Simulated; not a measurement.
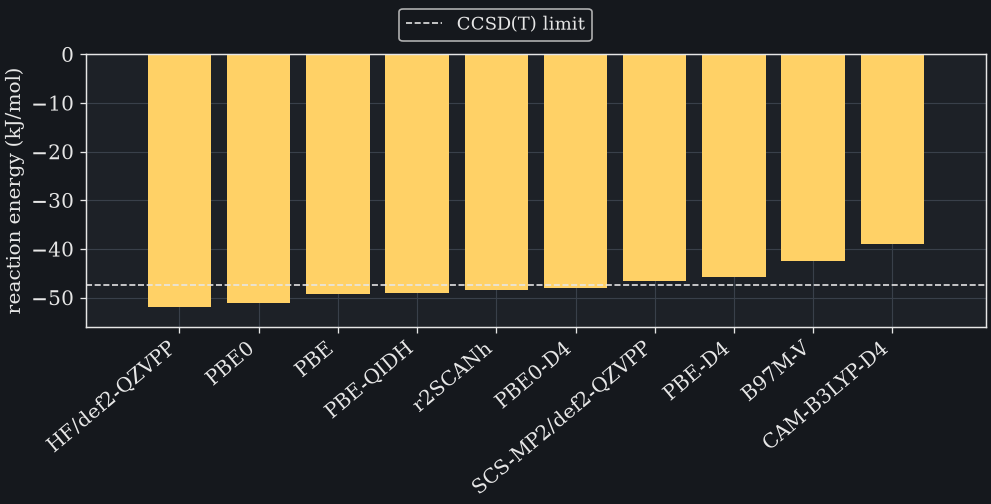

Electronic reaction energy of C₂H₉NOSi (OCCN[SiH3]) + HBr (Br) → SiH₃Br ([SiH3]Br) + C₂H₇NO (NCCO) (SMILES in brackets) at several levels (functionals in def2-TZVPP unless a basis is named), isolated molecules at PBE0-D4 triple-zeta geometries, minima by their frequencies, no zero-point or thermal terms. The line is frozen-core CCSD(T) at the basis limit (MP2 extrapolated from triple and quadruple zeta, plus CCSD(T) less MP2 in a smaller set). PBE-QIDH holds a correlation term that converges slowly with the basis, so part of the distance to the limit is basis error. No dispersion term is added to PBE0, PBE, PBE-QIDH and r2SCANh. The distance of SCS-MP2/def2-QZVPP to the limit includes basis error. The limit lies 5.3 kJ/mol from CCSD(T)/def2-TZVPP, so the line itself is uncertain by a part of that.

Which level comes closest to the line (CCSD(T) limit), and which misses most?

Closest PBE0-D4 (−47.9 kJ/mol), against −47.4 kJ/mol; farthest CAM-B3LYP-D4 (−38.9 kJ/mol).

What range do the values span, the line included?

From −52.0 kJ/mol (HF/def2-QZVPP) to −38.9 kJ/mol (CAM-B3LYP-D4).

Caveats: no scalar relativity up to krypton; outer-core shells are correlated without core-valence functions, which makes the correlated values less sure; one conformer of each flexible molecule.
